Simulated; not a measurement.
# Geometry relaxation, with input and output: PtHSe₂ (part 1 of 2)

- system: PtHSe₂ (slab, 4 atoms in the cell)
- method: DFT PBE+D3(BJ), scalar-relativistic, plane waves, PAW, PAW set soft_1, spin-polarised

The input holds or restrains some coordinates. Figures and captions count atoms from 1; the log counts them from 0 in places.

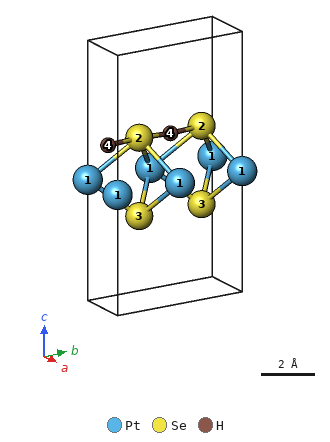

**Figure 1.** The starting structure (ball-and-stick view of the 1 × 2 repeat of the cell, with the vacuum cut short, seen slightly off an axis; atoms are numbered from 1 in the order of the input).

## Summary

| quantity | value |
| --- | --- |
| outcome | converged under the restraints of the input |
| electrons treated | 51 |
| free energy | −23478.3785 eV |
| work function, top face | 4.61 eV |
| work function, bottom face | 4.98 eV |
| Fermi energy | 0.554 eV |
| gap on the k-point mesh | none (metallic) |
| net moment of the cell | 0.00 μB |
| integrated absolute moment | 0.00 μB |
| final volume | 203.89 Å³ |
| work function (upper face) | 4.61 eV |
| largest force (length of the vector) at the end, held atoms and coordinates included | 1.318 eV/Å |
| hardware | 2 threads of Arm Neoverse V2, 24 GiB of memory available, shared host |
| wall time | 2.2 min (CPU time 4.4 min) |
| peak memory | 0.6 GiB |

The program warns: some starting moments were not kept. Spin–orbit coupling is left out, which matters for Pt.

## The input
```yaml
crystal:
  lattice:
    - [3.5659184011, 0.0, 0.0]
    - [-1.7829592006, 3.0881759232, 0.0]
    - [0.0, 0.0, 18.5146309932]
  atoms:
    - { symbol: Pt, position: [0.0, 0.0, 0.297457481] }
    - { symbol: Se, position: [0.3333333333, 0.6666666667, 0.3788696084] }
    - { symbol: Se, position: [0.3333333333, 0.6666666667, 0.2160453536] }
    - { symbol: H, position: [0.3333333333, 1.1666666667, 0.3756704666], spin: 1.0 }
basis:
  ecutwfc: 420
kpoints:
  mp_grid: { grid: [9, 9, 1] }
hamiltonian:
  xc: pbe
  pseudopotentials: { kind: paw, paw: { folder: soft_1 } }
  dispersion: d3bj
scf:
  occupations: { method: gaussian, width: 0.1 }
output:
  forces: true
  eigenvalues: true
  populations: true
magnetization:
  spin_polarized: true
relax:
  adjacent_minimum: "off"
  f_tol: 0.025
  max_steps: 16
  constraints: [{ sites: [0, 1, 2] }, { sites: [3], fix: xy }]
efield:
  axis: 3
  dipole_correction: true
  ramp_width: 0.04
```

Launched with:
```bash
dft run input.yaml --threads 2 --pin off --max-ram 6144MiB --backend cpu --events-out ev --progress --plain --runs-dir out
```

## The program's output
```
Engine: dft, aarch64-unknown-linux-gnu
Pseudopotentials: kind: paw
Pseudopotential: Pt, paw, valence charge 18, recommended cutoff 420 eV (normal), [file]
Pseudopotential: Se, paw, valence charge 16, recommended cutoff 420 eV (normal), [file]
Pseudopotential: H, paw, valence charge 1, recommended cutoff 420 eV (normal), [file]
Functional definition: PBE
  parameter kappa = 0.804
  parameter beta = 0.06672455060314922
  exchange = pbe_x(kappa = kappa, mu = beta*pi^2/3)
  correlation = pbe_c(beta = beta)
Crystal: 4 atoms, lattice volume = 203.887 Å³
Basis set: ecut = 420 eV, 3943 PW (Γ), exchange–correlation on 48×48×250 points (8 copies of the dense FFT grid, shifted against one another)
Bands: 32, of which v1, the nominal top of the filled ones, is band 26 counted from 1 (25 counted from 0)
Symmetry: 2 space group operations
k-points: 25 of 81 (time reversal used)
Non-local potential: Pt, projectors of the file, l = 0: 3, l = 1: 2, l = 2: 2, l = 3: 1
Non-local potential: Se, projectors of the file, l = 0: 2, l = 1: 2, l = 2: 3, l = 3: 1
Non-local potential: H, projectors of the file, l = 0: 2, l = 1: 1
PAW form: soft (Blöchl's): semilocal exchange-correlation on the pseudo side does not see the compensation charge
PAW one-centre angular grid: Pt, 590 points (default); XC on 64 Gauss nodes
PAW one-centre angular grid: Se, 590 points (default); XC on 64 Gauss nodes
PAW one-centre angular grid: H, 110 points (default); XC on 64 Gauss nodes
Initial density: superposition of atomic densities (neutral atoms: chi_scale 0, normalization atom)
Starting moments: Σ|m| = 1 μB on 1 of 4 sites
Initial wavefunctions: pseudopotential atomic-orbital guess
Functional: x = pbe(κ = 0.804, μ = 0.2195149727645171), c = pbe(β = 0.06672455060314922)
SCF iter   1: F=—  HF=-23478.133684 eV  |F-HF|=—  |Δ(HF+E_count)|=         —  Δρ=2.20e-2 (↑1.92e-2 ↓2.20e-2)  dr2=2.95e0  dr2_m=1.95e-1  M=0.141 μB ∫|m|=0.318 μB  β_m=0.30  ethr=3.10e-3  p=-0.000 e·Å  D=-2.04e-5 V/Å  ΔV_dip=0.00 eV  dr2_dipole=1.17e-2  V_vac-E_F(+/−)=4.65/4.65 eV  ⟨swp⟩=8.5  Hψ=7722  notcnv=0  defer=1
efield: sawtooth ramp at fractional position 0.7775 (placed from the atoms, in the widest stretch of the axis that holds none; the zero of the levels goes with the place), width 0.0400; the density the first Hamiltonian is built on has a dipole p = -0.000 e·Å; the dipole correction subtracts the counter field D = -2.04e-5 V/Å, which shifts the + side's vacuum level by +0.00 eV against the − side's; the planar-averaged density in the ramp window peaks in size at 2.0e-5 e/Å³
preconditioner: auto → LDOS  [metal: Δε(μ)=0.023 eV  Ē_g=9.957 eV  σ=0.100 eV  W_gap=0.13  n_scr=42 (ndim 8)  ℏωp=12.5 eV  f_vac=0.653  D(μ)=1.42/eV (n_scr^D=6)]
spin=Collinear: LDOS preconditioning applied to the charge; magnetization (m = ρ↑ − ρ↓) channel mixes plain (no charge-response kernel on spin).
SCF iter   2: F=—  HF=-23478.128752 eV  |F-HF|=—  |Δ(HF+E_count)|=   4.93e-3  Δρ=1.65e-2 (↑1.24e-2 ↓1.65e-2)  dr2=1.25e0  dr2_m=1.33e-1  M=0.118 μB ∫|m|=0.222 μB  β_m=0.30  ethr=3.10e-3  p=0.008 e·Å  D=7.08e-3 V/Å  ΔV_dip=-0.13 eV  dr2_dipole=1.99e-4  V_vac-E_F(+/−)=4.66/4.79 eV  ⟨swp⟩=2.4  Hψ=2490  notcnv=0  defer=79  κ⁻¹=1.0e0(r=1)
SCF iter   3: F=—  HF=-23478.083186 eV  |F-HF|=—  |Δ(HF+E_count)|=   4.56e-2  Δρ=8.96e-3 (↑5.97e-3 ↓8.96e-3)  dr2=7.08e-2  dr2_m=9.01e-2  M=0.076 μB ∫|m|=0.169 μB  β_m=0.30  ethr=2.45e-3  p=0.018 e·Å  D=1.59e-2 V/Å  ΔV_dip=-0.30 eV  dr2_dipole=3.46e-3  V_vac-E_F(+/−)=4.64/4.94 eV  ⟨swp⟩=2.0  Hψ=2256  notcnv=0  defer=79  κ⁻¹=1.6e-2(r=2)
SCF iter   4: F=—  HF=-23478.155199 eV  |F-HF|=—  |Δ(HF+E_count)|=   7.20e-2  Δρ=6.88e-3 (↑4.61e-3 ↓6.88e-3)  dr2=2.58e-2  dr2_m=5.83e-2  M=0.044 μB ∫|m|=0.135 μB  β_m=0.30  ethr=1.39e-4  p=0.017 e·Å  D=1.47e-2 V/Å  ΔV_dip=-0.27 eV  dr2_dipole=1.12e-3  V_vac-E_F(+/−)=4.70/4.98 eV  ⟨swp⟩=2.0  Hψ=2700  notcnv=0  defer=81  κ⁻¹=5.3e-3(r=3)
SCF iter   5: F=—  HF=-23478.199191 eV  |F-HF|=—  |Δ(HF+E_count)|=   4.40e-2  Δρ=5.37e-3 (↑3.58e-3 ↓5.37e-3)  dr2=1.39e-2  dr2_m=3.61e-2  M=0.028 μB ∫|m|=0.108 μB  β_m=0.30  ethr=5.06e-5  p=0.017 e·Å  D=1.48e-2 V/Å  ΔV_dip=-0.27 eV  dr2_dipole=8.15e-4  V_vac-E_F(+/−)=4.71/4.99 eV  ⟨swp⟩=2.0  Hψ=1973  notcnv=0  defer=81  κ⁻¹=1.8e-4(r=4)
SCF iter   6: F=—  HF=-23478.224513 eV  |F-HF|=—  |Δ(HF+E_count)|=   2.53e-2  Δρ=3.89e-3 (↑3.09e-3 ↓3.89e-3)  dr2=3.15e-3  dr2_m=2.24e-2  M=0.019 μB ∫|m|=0.086 μB  β_m=0.30  ethr=2.73e-5  p=0.016 e·Å  D=1.43e-2 V/Å  ΔV_dip=-0.27 eV  dr2_dipole=1.13e-4  V_vac-E_F(+/−)=4.72/4.98 eV  ⟨swp⟩=2.0  Hψ=2171  notcnv=0  defer=81  κ⁻¹=1.5e-5(r=5)
SCF iter   7: F=—  HF=-23478.239325 eV  |F-HF|=—  |Δ(HF+E_count)|=   1.48e-2  Δρ=2.90e-3 (↑2.53e-3 ↓2.90e-3)  dr2=4.91e-4  dr2_m=1.37e-2  M=0.013 μB ∫|m|=0.069 μB  β_m=0.33  ethr=6.18e-6  p=0.016 e·Å  D=1.42e-2 V/Å  ΔV_dip=-0.26 eV  dr2_dipole=3.28e-5  V_vac-E_F(+/−)=4.72/4.98 eV  ⟨swp⟩=2.1  Hψ=2152  notcnv=0  defer=82
Mixer restart at iter 7: flushing history
spin-set hold released at iteration 7 (site moments contracting): the magnetisation degrees of freedom join the quasi-Newton model from the next iteration; the mixer history was flushed
SCF iter   8: F=—  HF=-23478.249093 eV  |F-HF|=—  |Δ(HF+E_count)|=   9.77e-3  Δρ=2.22e-3 (↑1.92e-3 ↓2.22e-3)  dr2=2.84e-4  dr2_m=7.97e-3  M=0.008 μB ∫|m|=0.055 μB  β_m=0.65  ethr=9.63e-7  p=0.016 e·Å  D=1.41e-2 V/Å  ΔV_dip=-0.26 eV  dr2_dipole=1.60e-5  V_vac-E_F(+/−)=4.72/4.98 eV  ⟨swp⟩=2.9  Hψ=2200  notcnv=0  defer=82
density mixer auto → msr1: a metal under ldos (density of states about μ 1.04 of a free-electron gas's, 42 screened modes)
SCF iter   9: F=—  HF=-23478.262533 eV  |F-HF|=—  |Δ(HF+E_count)|=   1.34e-2  Δρ=1.80e-4 (↑1.80e-4 ↓1.36e-4)  dr2=6.64e-5  dr2_m=3.72e-5  M=-0.002 μB ∫|m|=0.006 μB  β_m=0.67  ethr=5.57e-7  p=0.016 e·Å  D=1.38e-2 V/Å  ΔV_dip=-0.26 eV  dr2_dipole=1.15e-6  V_vac-E_F(+/−)=4.72/4.98 eV  ⟨swp⟩=3.8  Hψ=2984  notcnv=0  defer=82
SCF iter  10: F=—  HF=-23478.262566 eV  |F-HF|=—  |Δ(HF+E_count)|=   3.30e-5  Δρ=8.52e-5 (↑8.52e-5 ↓7.62e-5)  dr2=5.89e-6  dr2_m=1.15e-5  M=-0.001 μB ∫|m|=0.004 μB  β_m=0.76  ethr=3.06e-8  p=0.016 e·Å  D=1.38e-2 V/Å  ΔV_dip=-0.26 eV  dr2_dipole=3.36e-10  V_vac-E_F(+/−)=4.72/4.98 eV  ⟨swp⟩=11.2  Hψ=9264  notcnv=0
SCF iter  11: F=—  HF=-23478.262584 eV  |F-HF|=—  |Δ(HF+E_count)|=   1.72e-5  Δρ=4.12e-5 (↑2.99e-5 ↓4.12e-5)  dr2=8.17e-7  dr2_m=2.27e-6  M=-0.001 μB ∫|m|=0.002 μB  β_m=0.86  ethr=1.16e-8  p=0.016 e·Å  D=1.39e-2 V/Å  ΔV_dip=-0.26 eV  dr2_dipole=7.56e-9  V_vac-E_F(+/−)=4.72/4.98 eV  ⟨swp⟩=7.7  Hψ=6415  notcnv=0
SCF iter  12: F=—  HF=-23478.262588 eV  |F-HF|=—  |Δ(HF+E_count)|=   4.36e-6  Δρ=1.06e-5 (↑1.06e-5 ↓1.01e-5)  dr2=1.40e-7  dr2_m=1.76e-7  M=-0.000 μB ∫|m|=0.001 μB  β_m=0.87  ethr=1.60e-9  p=0.016 e·Å  D=1.39e-2 V/Å  ΔV_dip=-0.26 eV  dr2_dipole=3.93e-9  V_vac-E_F(+/−)=4.72/4.98 eV  ⟨swp⟩=7.3  Hψ=6184  notcnv=0
SCF iter  13: F=-23478.262588 eV  HF=-23478.262588 eV  |F-HF|=2.88e-8  |Δ(HF+E_count)|=   3.94e-7  Δρ=2.22e-6 (↑2.22e-6 ↓2.22e-6)  dr2=4.10e-8  dr2_m=4.55e-9  M=-0.000 μB ∫|m|=0.000 μB  ethr=2.75e-10  p=0.016 e·Å  D=1.39e-2 V/Å  ΔV_dip=-0.26 eV  dr2_dipole=3.67e-9  V_vac-E_F(+/−)=4.72/4.98 eV  ⟨swp⟩=5.9  Hψ=5062  notcnv=0
WARN: the starting moments were not kept: the SCF closed with an absolute magnetisation of 1.0e-4 μB, where they sum to 1 μB in size (1 site). That is at most 0.1 of that sum. Measured as dr2_m measures the in/out step, that magnetisation stands 1.1e-9 eV from none, at or under the dr2_threshold of 1.6e-5 eV: it is no larger than a step whose dr2_m would equal this threshold. The system may hold no moment; this SCF shows only that its start led to no more than that. To try another start: raise the starting moments (crystal.atoms[].spin, magnetization.per_species, magnetization.initial_magnetization, or on a non-collinear deck that types none of these the spinor_matrix: blocks that start its atoms; where the total moment is fixed, keep their sum and leave initial_magnetization as it is; typed ones take the place of any that the run laid by itself, positive ones on a crystal's lanthanoids without a Hubbard term where scf.initial_density.shell_occupations: [] is typed) or, if the notice of its spin-set hold's release reads "site moments contracting" or "site moments show no strong build", lengthen the hold (scf.mixing.spin_hold: { on: { confirm: 4 } }). Each may lead to a state that holds a moment. A second SCF, from the converged charge density, with the starting moments and any scf.initial_density.shell_occupations laid on it anew, would have followed, and was not run: the deck does not ask for one (magnetization.retry_lost_moments is false, the default). To let it run, set magnetization.retry_lost_moments: true and run the deck again, where that key's refused combinations let it; where memory then withholds it, that run's warning says so.
SCF 1 converged in 13 iterations: F = -23478.262588 eV  dr2 = 4.10e-8
  greatest PAW one-centre occupation: 1.000 electrons in one spin orbital (limit 2), on the Pt atom at site 0 (counted from 0), in its partial waves of l = 0
relax step   1: F+E_penalty+E_count = -23478.26258834 eV  Δ(F+E_penalty+E_count) = +0.000e0 eV  max|allowed force component| = 2.987e-1 eV/Å  Δτ_max = 0.0000 Å  (13 SCF iters, dr2 threshold 1.56e-5 eV, accepted)
Initial density: handed on by an earlier stage of this run
Starting moments: Σ|m| = 1 μB on 1 of 4 sites; this step starts from the density that it was given
Initial wavefunctions: those handed on with the density
iter 1 solved again at ethr=5.79e-6 eV; its pass at ethr=3.10e-3 eV (dr2=2.95e-3 eV) is discarded
SCF iter   1: F=—  HF=-23478.265619 eV  |F-HF|=—  |Δ(HF+E_count)|=         —  Δρ=2.09e-3 (↑1.01e-3 ↓2.09e-3)  dr2=3.17e-3  dr2_m=4.11e-3  M=0.002 μB ∫|m|=0.024 μB  β_m=0.30  ethr=5.79e-6  p=0.016 e·Å  D=1.39e-2 V/Å  ΔV_dip=-0.26 eV  dr2_dipole=1.38e-4  V_vac-E_F(+/−)=4.72/4.98 eV  ⟨swp⟩=2.0  Hψ=5063  notcnv=0  defer=79
efield: sawtooth ramp at fractional position 0.7775 (handed on by an earlier solve), width 0.0400; the density the first Hamiltonian is built on has a dipole p = 0.016 e·Å; the dipole correction subtracts the counter field D = 1.39e-2 V/Å, which shifts the + side's vacuum level by -0.26 eV against the − side's; the planar-averaged density in the ramp window peaks in size at 2.2e-5 e/Å³
preconditioner: auto → LDOS  [metal: Δε(μ)=0.001 eV  Ē_g=9.995 eV  σ=0.100 eV  W_gap=0.00  n_scr=42 (ndim 8)  ℏωp=12.5 eV  f_vac=0.656  D(μ)=1.06/eV (n_scr^D=4)]
spin=Collinear: LDOS preconditioning applied to the charge; magnetization (m = ρ↑ − ρ↓) channel mixes plain (no charge-response kernel on spin).
SCF iter   2: F=—  HF=-23478.270193 eV  |F-HF|=—  |Δ(HF+E_count)|=   4.57e-3  Δρ=1.51e-3 (↑7.70e-4 ↓1.51e-3)  dr2=1.20e-3  dr2_m=2.30e-3  M=0.002 μB ∫|m|=0.019 μB  β_m=0.63  ethr=5.79e-6  p=0.015 e·Å  D=1.36e-2 V/Å  ΔV_dip=-0.25 eV  dr2_dipole=5.17e-5  V_vac-E_F(+/−)=4.72/4.98 eV  ⟨swp⟩=2.0  Hψ=1926  notcnv=0  defer=79
density mixer auto → msr1: a metal under ldos (density of states about μ 1.03 of a free-electron gas's, 42 screened modes)
SCF iter   3: F=—  HF=-23478.276108 eV  |F-HF|=—  |Δ(HF+E_count)|=   5.92e-3  Δρ=2.27e-4 (↑1.82e-4 ↓2.27e-4)  dr2=7.37e-5  dr2_m=6.90e-5  M=0.000 μB ∫|m|=0.005 μB  β_m=0.62  ethr=2.35e-6  p=0.016 e·Å  D=1.40e-2 V/Å  ΔV_dip=-0.26 eV  dr2_dipole=2.21e-6  V_vac-E_F(+/−)=4.71/4.97 eV  ⟨swp⟩=2.6  Hψ=2235  notcnv=0  defer=79
SCF iter   4: F=—  HF=-23478.276261 eV  |F-HF|=—  |Δ(HF+E_count)|=   1.53e-4  Δρ=7.36e-5 (↑7.36e-5 ↓4.82e-5)  dr2=2.58e-6  dr2_m=6.63e-6  M=0.000 μB ∫|m|=0.002 μB  β_m=0.74  ethr=1.09e-8  p=0.016 e·Å  D=1.40e-2 V/Å  ΔV_dip=-0.26 eV  dr2_dipole=2.15e-8  V_vac-E_F(+/−)=4.71/4.97 eV  ⟨swp⟩=10.4  Hψ=9547  notcnv=0
iter 5 did not close the SCF: its close was put off for a magnetic moment that had not settled (scf_convergence_deferred on its scf_iter line)
SCF iter   5: F=-23478.276281 eV  HF=-23478.276281 eV  |F-HF|=5.38e-7  |Δ(HF+E_count)|=   1.97e-5  Δρ=1.78e-5 (↑1.78e-5 ↓1.66e-5)  dr2=7.06e-7  dr2_m=4.71e-7  M=0.000 μB ∫|m|=0.001 μB  β_m=0.75  ethr=5.05e-9  p=0.016 e·Å  D=1.41e-2 V/Å  ΔV_dip=-0.26 eV  dr2_dipole=3.30e-9  V_vac-E_F(+/−)=4.71/4.97 eV  ⟨swp⟩=9.5  Hψ=6840  notcnv=0
iter 6 did not close the SCF: its close was put off for a magnetic moment that had not settled (scf_convergence_deferred on its scf_iter line)
SCF iter   6: F=-23478.276282 eV  HF=-23478.276282 eV  |F-HF|=3.87e-8  |Δ(HF+E_count)|=   1.16e-6  Δρ=6.37e-6 (↑6.37e-6 ↓6.29e-6)  dr2=1.02e-7  dr2_m=6.44e-8  M=-0.000 μB ∫|m|=0.000 μB  β_m=0.77  ethr=1.39e-9  p=0.016 e·Å  D=1.41e-2 V/Å  ΔV_dip=-0.26 eV  dr2_dipole=9.59e-10  V_vac-E_F(+/−)=4.71/4.97 eV  ⟨swp⟩=4.6  Hψ=6060  notcnv=0
iter 7 did not close the SCF: its close was put off for a magnetic moment that had not settled (scf_convergence_deferred on its scf_iter line)
SCF iter   7: F=-23478.276282 eV  HF=-23478.276282 eV  |F-HF|=1.36e-9  |Δ(HF+E_count)|=   1.26e-7  Δρ=2.26e-6 (↑2.09e-6 ↓2.26e-6)  dr2=1.24e-8  dr2_m=7.51e-9  M=-0.000 μB ∫|m|=0.000 μB  β_m=0.79  ethr=1.99e-10  p=0.016 e·Å  D=1.41e-2 V/Å  ΔV_dip=-0.26 eV  dr2_dipole=5.42e-10  V_vac-E_F(+/−)=4.71/4.97 eV  ⟨swp⟩=3.4  Hψ=5782  notcnv=0
SCF iter   8: F=-23478.276282 eV  HF=-23478.276282 eV  |F-HF|=4.66e-10  |Δ(HF+E_count)|=   1.23e-8  Δρ=6.78e-7 (↑6.78e-7 ↓6.15e-7)  dr2=8.59e-10  dr2_m=6.24e-10  M=-0.000 μB ∫|m|=0.000 μB  ethr=2.42e-11  p=0.016 e·Å  D=1.41e-2 V/Å  ΔV_dip=-0.26 eV  dr2_dipole=8.23e-13  V_vac-E_F(+/−)=4.71/4.97 eV  ⟨swp⟩=3.1  Hψ=5187  notcnv=0
the starting moments were not kept: the SCF closed with an absolute magnetisation of 3.1e-5 μB, where they sum to 1 μB in size (1 site). That is at most 0.1 of that sum. Measured as dr2_m measures the in/out step, that magnetisation stands 1.3e-10 eV from none, at or under the dr2_threshold of 5.6e-6 eV: it is no larger than a step whose dr2_m would equal this threshold.
SCF 2 converged in 8 iterations: F = -23478.276282 eV  dr2 = 8.59e-10
relax step   2: F+E_penalty+E_count = -23478.27628204 eV  Δ(F+E_penalty+E_count) = -1.369e-2 eV  max|allowed force component| = 2.412e-1 eV/Å  Δτ_max = 0.0511 Å  (8 SCF iters, dr2 threshold 5.58e-6 eV, accepted)
[... from here on the SCF iterations and repeated set-up lines of each step are left out, up to the last step ...]
SCF 3 converged in 9 iterations: F = -23478.313639 eV  dr2 = 3.47e-9
relax step   3: F+E_penalty+E_count = -23478.31363939 eV  Δ(F+E_penalty+E_count) = -3.736e-2 eV  max|allowed force component| = 1.688e-1 eV/Å  Δτ_max = 0.1950 Å  (9 SCF iters, dr2 threshold 3.64e-6 eV, accepted)
SCF 4 converged in 9 iterations: F = -23478.345377 eV  dr2 = 2.98e-9
```
